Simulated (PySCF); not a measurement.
## C$_{5}$H$_{14}$Si: NMR shielding calculation

System: C$_{5}$H$_{14}$Si.
Method: GIAO PBE0/pcSseg-1 NMR shielding, non-relativistic, gas phase (PySCF 2.14.0).

The geometry comes from this level: GFN2-xTB, MD frame at 250 fs, 300 K. It belongs to a series of runs on one base structure; here: MD frame at 250 fs, 300 K. Figures and captions count atoms from 1; the log counts them from 0 in places.

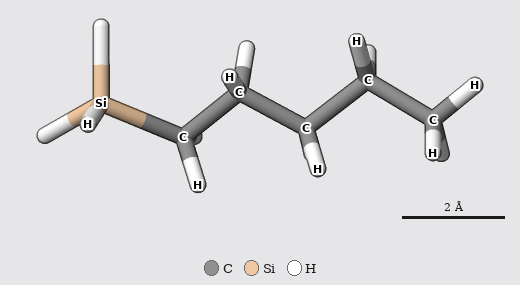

Fig. 1: The structure as given in the input (stick view, seen at a tilt). Bond lengths as drawn: C–C 1.50 to 1.54 Å, C–H 1.02 to 1.12 Å, C–Si 1.85 Å and H–Si 1.45 to 1.51 Å.

**Input file**
```
{"job": {"kind": "nmr", "xc": "PBE0", "basis": "pcSseg-1", "pop": false}, "charge": 0, "multiplicity": 1}
C     -3.328200    -0.044000     0.927500
C     -1.913800     0.445400     1.254700
C     -0.854500    -0.305200     0.431100
C      0.481400     0.367800     0.410700
C      1.545400    -0.597900    -0.030300
Si     3.052400     0.348300    -0.532100
H     -4.078700     0.578800     1.410500
H     -3.383500    -1.084800     1.222000
H     -3.619900    -0.058900    -0.104500
H     -1.784600     1.527100     1.060200
H     -1.633800     0.335900     2.279900
H     -0.811600    -1.283400     0.898000
H     -1.364400    -0.512900    -0.544300
H      0.583600     0.735400     1.356600
H      0.462400     1.236900    -0.259100
H      1.591000    -1.227800     0.851100
H      1.038400    -1.103300    -0.824100
H      2.923000     0.843200    -1.888700
H      4.224600    -0.603300    -0.581100
H      3.273600     1.514200     0.403000
```

The first line tells a small driver script what to run in PySCF; the rest is the geometry in Å.

Launched with:
```bash
OMP_NUM_THREADS=1 python <driver script> task.json out
```

**What the program printed**
```
coarse grid: 15736 points
cycle   1  E = -487.9207026803  dE =  3.738e-01  |g| = 4.487e-01  |ddm| = 3.723e+00
cycle   2  E = -487.9069306648  dE =  1.377e-02  |g| = 5.088e-01  |ddm| = 8.711e-01
cycle   3  E = -487.9757571775  dE = -6.883e-02  |g| = 2.844e-02  |ddm| = 4.900e-01
cycle   4  E = -487.9759147000  dE = -1.575e-04  |g| = 1.483e-02  |ddm| = 4.505e-02
cycle   5  E = -487.9759665101  dE = -5.181e-05  |g| = 4.182e-03  |ddm| = 1.563e-02
cycle   6  E = -487.9759706294  dE = -4.119e-06  |g| = 4.587e-04  |ddm| = 3.492e-03
final grid: 143176 points
cycle   7  E = -488.0122260152  dE = -4.611e-05  |g| = 8.641e-03  |ddm| = 3.278e-02
cycle   8  E = -488.0122197012  dE =  6.314e-06  |g| = 9.930e-03  |ddm| = 1.619e-02
cycle   9  E = -488.0122455510  dE = -2.585e-05  |g| = 3.164e-04  |ddm| = 8.818e-03
cycle  10  E = -488.0122455689  dE = -1.783e-08  |g| = 1.701e-04  |ddm| = 5.250e-04
cycle  11  E = -488.0122455758  dE = -6.953e-09  |g| = 3.445e-05  |ddm| = 1.590e-04
cycle  12  E = -488.0122455761  dE = -2.638e-10  |g| = 7.386e-06  |ddm| = 3.484e-05
```

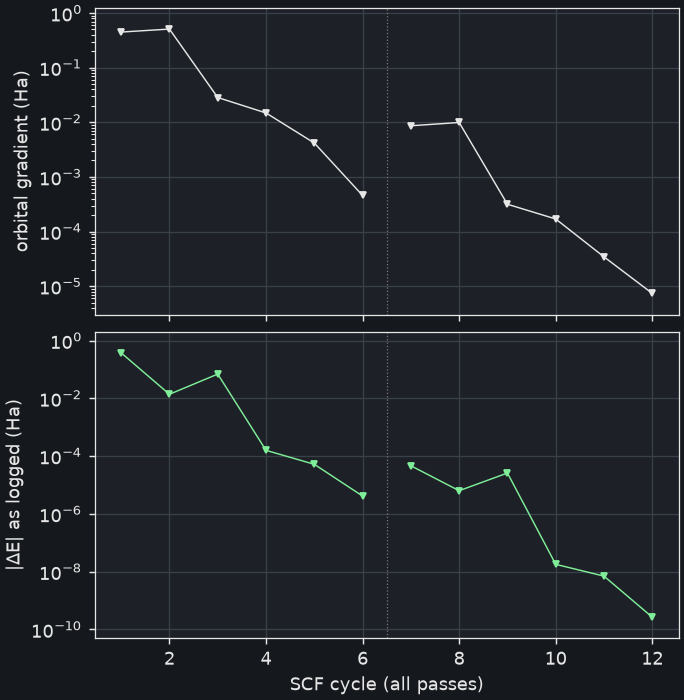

Fig. 2: Convergence of the self-consistent field: orbital gradient and size of the energy change against the SCF cycle. The dotted line marks the change from a coarse to the final integration grid. The first 6 cycles use a coarse grid, the final grid takes over at cycle 7, and the field converges after 12 cycles in all.

```
converged SCF energy = -488.0122455761

GIAO shielding tensors (ppm)
atom      isotropic    diamagn.    paramagn.     s11        s22        s33       span
  0 C      172.624     243.724     -71.099    154.045    168.023    195.805     41.760
  1 C      159.976     250.667     -90.691    144.715    155.393    179.819     35.103
  2 C      143.541     250.027    -106.486    115.225    135.969    179.428     64.203
  3 C      161.025     253.614     -92.589    142.596    156.229    184.250     41.654
  4 C      181.050     254.139     -73.089    170.480    179.497    193.173     22.693
  5 Si     420.536     878.681    -458.145    381.589    407.879    472.140     90.552
  6 H       30.491      26.113       4.378     25.371     27.584     38.517     13.146
  7 H       30.857      28.340       2.518     26.468     29.034     37.071     10.603
  8 H       31.354      30.283       1.072     27.321     29.665     37.077      9.755
  9 H       30.457      32.467      -2.010     25.228     31.257     34.887      9.659
 10 H       30.927      32.890      -1.962     26.689     30.390     35.703      9.014
 11 H       30.622      35.247      -4.626     26.429     32.369     33.068      6.639
 12 H       30.037      34.647      -4.610     25.217     31.212     33.681      8.464
 13 H       32.427      37.506      -5.079     27.132     34.081     36.067      8.935
 14 H       30.588      35.342      -4.754     25.067     31.999     34.697      9.630
 15 H       30.854      32.502      -1.647     25.585     30.267     36.712     11.128
 16 H       31.551      33.776      -2.225     25.798     32.515     36.340     10.542
 17 H       27.995      28.953      -0.958     24.610     26.329     33.045      8.436
 18 H       27.104      26.994       0.110     23.604     24.790     32.917      9.314
 19 H       27.440      27.732      -0.292     23.990     26.210     32.119      8.129
```

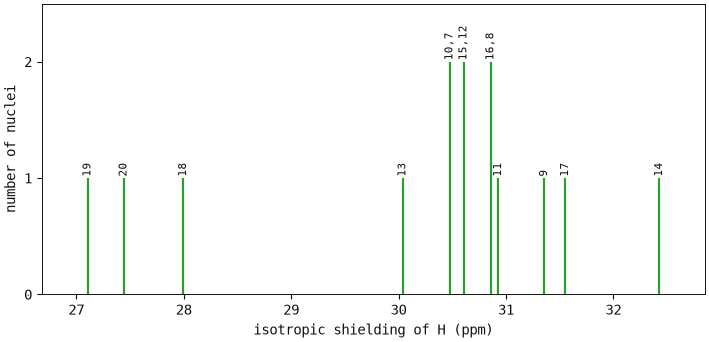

Fig. 3: Isotropic shieldings of the hydrogen nuclei in this fixed geometry, labelled by atom number; shielding grows to the right, so chemical shift grows to the left. The least shielded is H19 (27.1 ppm), the most shielded H14 (32.4 ppm).

**Results in brief**

- outcome: converged
- total energy: −488.012246 hartree
- HOMO: −8.30 eV
- LUMO: 1.00 eV
- dipole moment: 1.00 D
- isotropic shielding, C: 143.5 to 181.0 ppm
- isotropic shielding, Si: 420.5 ppm
- isotropic shielding, H: 27.1 to 32.4 ppm
- hardware: 1 CPU thread, shared host
- wall time: 62 s
- peak memory: 0.83 GiB

Hardware: one thread of Intel Xeon at 2.5 GHz. The machine was shared with other jobs.
